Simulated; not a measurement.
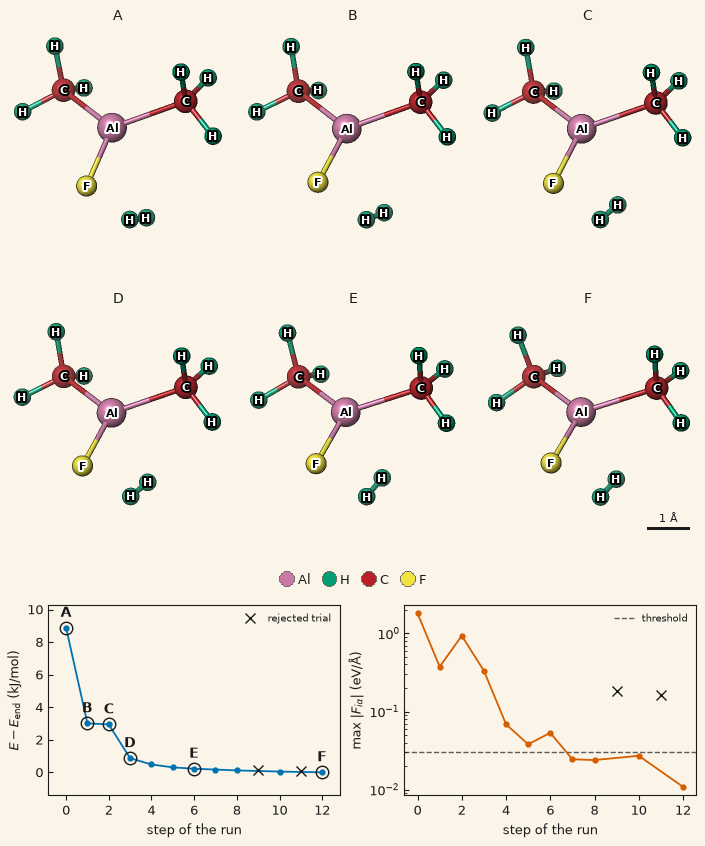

Frames of a relaxation of C2H8AlF, marked on the history of the run. Style: ball-and-stick. Shown at a tilt.

The run was meant to prepare an end point of a later path (reaction) calculation, from a guessed geometry; whether the relaxed structure still is that end point isn't judged here.

Computed with RKS PBE-D4/def2-SVP. Set-up: no spin polarisation; force threshold 0.03 eV/Å; at most 50 steps.

**What happens along the run?**

An H atom moves most after the best rigid fit: 0.51 Å. By element the largest moves are H 0.51 Å, F 0.31 Å, C 0.10 Å, Al 0.06 Å. Among the contacts that change: Al–H 2.413 → 2.320 Å, H–H 0.724 → 0.773 Å. After 10 accepted moves (12 points after the start) the energy has fallen by 8.87 kJ/mol. The largest force component goes from 1.8 to 0.011 eV/Å. The line search rejected the trial steps at points 9, 11 of the run, counted from 0. The forces were under the threshold at step 7 (counted from 0), but the run went on from there. The run took 24 s on 2 threads of Intel(R) Xeon(R) Platinum 8259CL CPU @ 2.50GHz (Skylake/Cascade Lake) (shared host), peak memory 0.14 GiB. From step 0 to 1: the F atom moves most (0.19 Å), energy −5.86 kJ/mol. From step 1 to 2: an H atom moves most (0.20 Å), energy −0.07 kJ/mol. From step 2 to 3: an H atom moves most (0.14 Å), energy −2.07 kJ/mol. From step 3 to 6: an H atom moves most (0.11 Å), energy −0.65 kJ/mol. From step 6 to 12: an H atom moves most (0.15 Å), energy −0.22 kJ/mol.

```
step  E − E(0), kJ/mol  largest force component, eV/Å      note
   0              0.00                         1.8032          
   1             -5.86                         0.3748          
   2             -5.93                         0.9333          
   3             -8.00                         0.3321          
   4             -8.39                         0.0687          
   5             -8.57                         0.0380          
   6             -8.65                         0.0534          
   7             -8.70                         0.0245          
   8             -8.75                         0.0239          
   9             -8.72                         0.1840  rejected
  10             -8.82                         0.0271          
  11             -8.80                         0.1643  rejected
  12             -8.87                         0.0109
```
